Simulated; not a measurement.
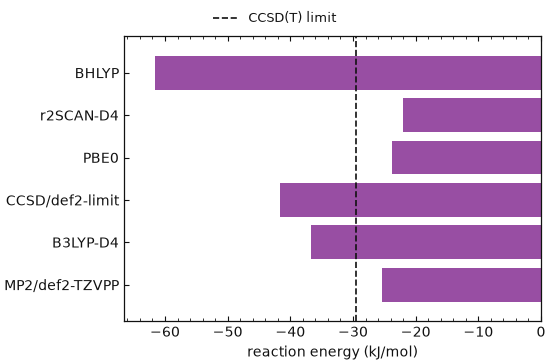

Electronic reaction energy of InBSiH₆ (B[SiH2][InH2]) + HBr (Br) → BSiH₄Br (B[SiH2]Br) + InH₃ ([InH3]) (SMILES in brackets) at several levels (functionals in def2-TZVPP unless a basis is named), isolated molecules at PBE0-D4 triple-zeta geometries, minima by their frequencies, no zero-point or thermal terms. The line is frozen-core CCSD(T) at the basis limit (MP2 extrapolated from triple and quadruple zeta, plus CCSD(T) less MP2 in a smaller set). No dispersion term is added to BHLYP and PBE0. The distance of MP2/def2-TZVPP to the limit includes basis error. Core potentials past Kr.

Question: What do zero-point energy and temperature add?

Answer: Zero-point change −2.0 kJ/mol; at 298.15 K and 1 bar the CCSD(T) limit plus thermal terms gives an enthalpy of reaction of −32.8 and a free energy of −34.2 kJ/mol (harmonic PBE0-D4 modes, ideal gas).

Question: Which level comes closest to the line (CCSD(T) limit), and which misses most?

Answer: Closest MP2/def2-TZVPP (−25.4 kJ/mol), against −29.5 kJ/mol; farthest BHLYP (−61.6 kJ/mol).

Note: no scalar relativity up to krypton; outer-core shells are correlated without core-valence functions, which makes the correlated values less sure; spin-orbit coupling is left out, and with In it can shift these values.
